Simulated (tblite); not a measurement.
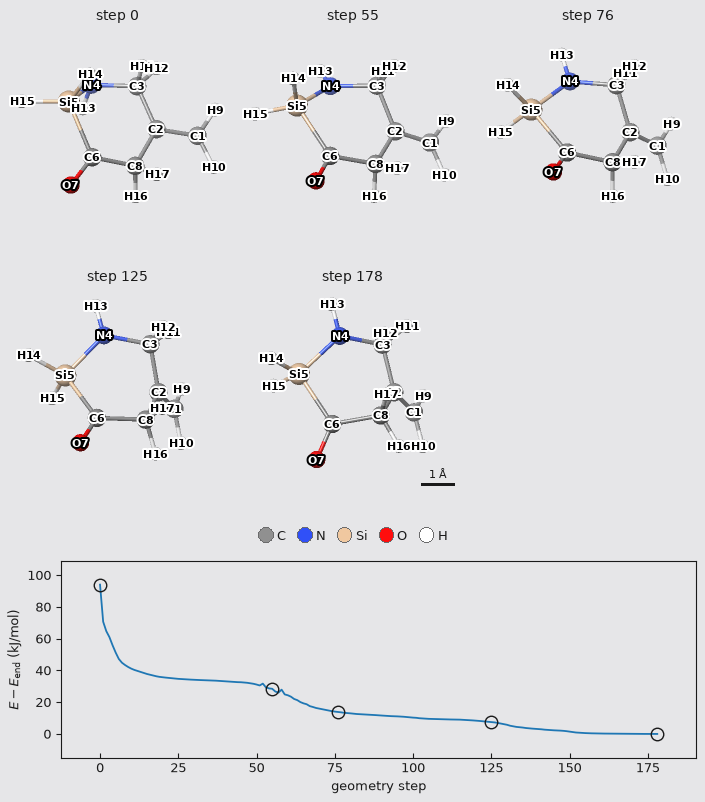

Frames of a relaxation of C5H9NOSi, marked on the history of the run. Style: ball-and-stick. Shown at a tilt.

Computed with GFN2-xTB geometry optimisation, gas phase (tblite). 

What happens along the run?

Answer. After 178 geometry steps the energy has fallen by 94.0 kJ/mol. H13 moves most after the best rigid fit: 2.62 Å. Largest moves by element: H 2.62 Å, N 1.15 Å, C 0.94 Å, O 0.69 Å, Si 0.56 Å. Some distances before and after: N4–Si5 1.817 → 1.716 Å, C6–C8 1.451 → 1.520 Å, Si5–C6 1.864 → 1.915 Å, C3–H12 1.137 → 1.098 Å. Among the angles between lasting bonds that change: C3–N4–Si5 101.6° → 124.8°, Si5–N4–H13 106.9° → 119.1°, C3–C2–C8 126.2° → 115.6°. Among other motions, torsion angles change about C2–C8 by about 80°, C6–C8 by about 45°, Si5–C6 by about 30°. From step 0 to 55: H13 moves most (1.16 Å), energy −65.6 kJ/mol. From step 55 to 76: H atoms move most (0.77 Å), energy −14.6 kJ/mol. From step 76 to 125: H15 moves most (0.86 Å), energy −6.36 kJ/mol. From step 125 to 178: O7 moves most (1.07 Å), energy −7.50 kJ/mol.

| step | E − E(0), kJ/mol |
| --- | --- |
| 0 | 0.00 |
| 1 | -23.35 |
| 2 | -29.29 |
| 3 | -33.06 |
| 4 | -38.16 |
| 5 | -42.79 |
| 6 | -46.80 |
| 7 | -49.16 |
| 8 | -50.63 |
| 9 | -51.88 |
| 10 | -52.91 |
| 19 | -58.07 |
| 28 | -59.70 |
| 37 | -60.47 |
| 45 | -61.46 |
| 54 | -65.35 |
| 63 | -72.71 |
| 72 | -78.90 |
| 81 | -81.28 |
| 90 | -82.43 |
| 98 | -83.39 |
| 107 | -84.65 |
| 116 | -85.12 |
| 125 | -86.51 |
| 134 | -89.75 |
| 143 | -91.47 |
| 151 | -92.88 |
| 160 | -93.76 |
| 169 | -93.92 |
| 178 | -94.02 |

Timing: the GFN2-xTB geometry optimisation behind this (17 atoms in its input) took 2.2 s on one thread of Arm Neoverse N1, with a peak memory of 0.18 GiB. The host was shared with other jobs.
